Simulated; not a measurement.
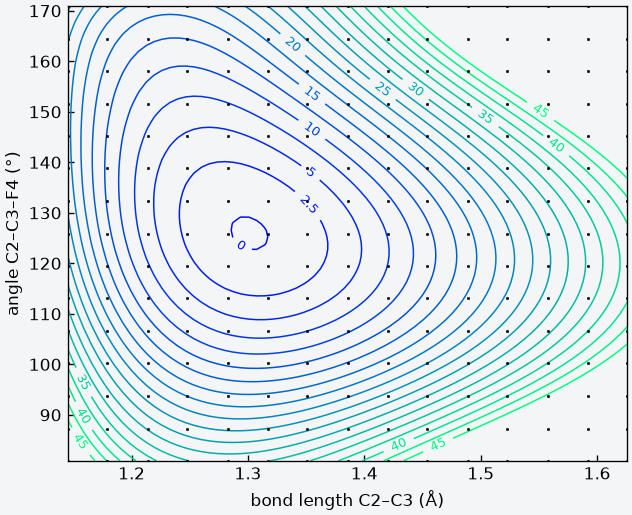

Energy landscape of C₂HF₂, SMILES F[C+]=CF, charge +1. Coordinates scanned: (1) bond length C2–C3; (2) angle C2–C3–F4. Nothing is relaxed (all other coordinates rigid). Grid: 15 × 15 points. Energies: kcal/mol, counted from the lowest grid point. The restricted reference is unstable at some or all points, so the energies there are unreliable. These are results of RHF-MP2, frozen core/def2-TZVP, not measurements.

The picture shows contour lines labelled in kcal/mol (none above 45), dots at the grid points. Between grid points the surface is interpolated. 

Describe this landscape.

Answer. The lowest grid point is at bond length C2–C3 = 1.317 Å, angle C2–C3–F4 = 125.9°. It is the only kind of minimum in the scanned range. The highest grid point, bond length C2–C3 = 1.626 Å, angle C2–C3–F4 = 170.9°, lies 91.8 kcal/mol above the lowest. Round the minimum the valley is somewhat tilted: raising bond length C2–C3 shifts the best value of angle C2–C3–F4 downwards (coupling k₁₂/√(k₁₁k₂₂) about 0.2).

The values on the grid:

```csv
"angle C2–C3–F4 ↓, bond length C2–C3 →",1.145,1.179,1.214,1.248,1.283,1.317,1.351,1.386,1.420,1.454,1.489,1.523,1.558,1.592,1.626
170.9,25.6,19.3,16.4,16.3,18.5,22.4,27.8,34.6,41.9,49.9,58.5,66.9,75.6,83.9,91.8
164.5,22.8,16.3,13.0,12.6,14.4,17.9,22.8,29.0,35.7,43.0,50.7,58.4,66.2,73.6,80.7
158.1,21.5,14.4,10.6,9.6,10.8,13.7,17.9,23.3,29.3,35.8,42.8,49.7,56.8,63.6,70.2
151.6,20.9,13.2,8.7,7.0,7.4,9.6,13.1,17.8,23.0,28.8,35.2,41.5,48.1,54.4,60.6
145.2,20.8,12.4,7.1,4.7,4.5,5.9,8.8,12.8,17.4,22.7,28.5,34.4,40.7,46.7,52.8
138.8,21.1,12.0,6.1,3.0,2.1,2.9,5.2,8.6,12.8,17.6,23.1,28.7,34.7,40.6,46.6
132.3,22.0,12.3,5.7,2.0,0.5,0.8,2.6,5.6,9.4,13.9,19.1,24.5,30.3,36.2,42.0
125.9,23.6,13.3,6.2,2.0,0.1,0.0,1.4,4.1,7.6,11.9,16.9,22.1,27.8,33.6,39.4
119.5,25.9,15.2,7.7,3.2,0.9,0.6,1.7,4.2,7.5,11.6,16.4,21.6,27.2,32.8,38.6
113.1,29.0,18.1,10.4,5.7,3.2,2.7,3.7,6.0,9.2,13.2,18.0,23.0,28.5,34.1,39.7
106.6,32.8,21.9,14.2,9.5,7.0,6.5,7.5,9.8,13.0,16.9,21.6,26.6,32.0,37.5,43.1
100.2,37.0,26.3,18.8,14.3,12.0,11.7,12.8,15.2,18.5,22.5,27.2,32.2,37.6,43.1,48.6
93.8,41.5,31.2,24.0,19.9,17.9,17.9,19.4,22.1,25.7,29.9,34.8,39.9,45.4,50.9,56.4
87.3,46.5,36.5,29.7,26.0,24.6,25.0,26.9,30.1,34.1,38.8,44.1,49.5,55.3,61.0,66.6
80.9,52.2,42.4,36.0,32.6,31.5,32.4,34.8,38.5,43.0,48.2,54.0,59.9,66.2,72.3,78.3
```

Each point was launched as `dft run input.yaml --threads 1 --pin off --max-ram 2560MiB --backend cpu --events-out ev --progress --plain --runs-dir out`. The whole map (225 points run) took 14 min on 1 thread of Arm Neoverse V2, on a shared host.
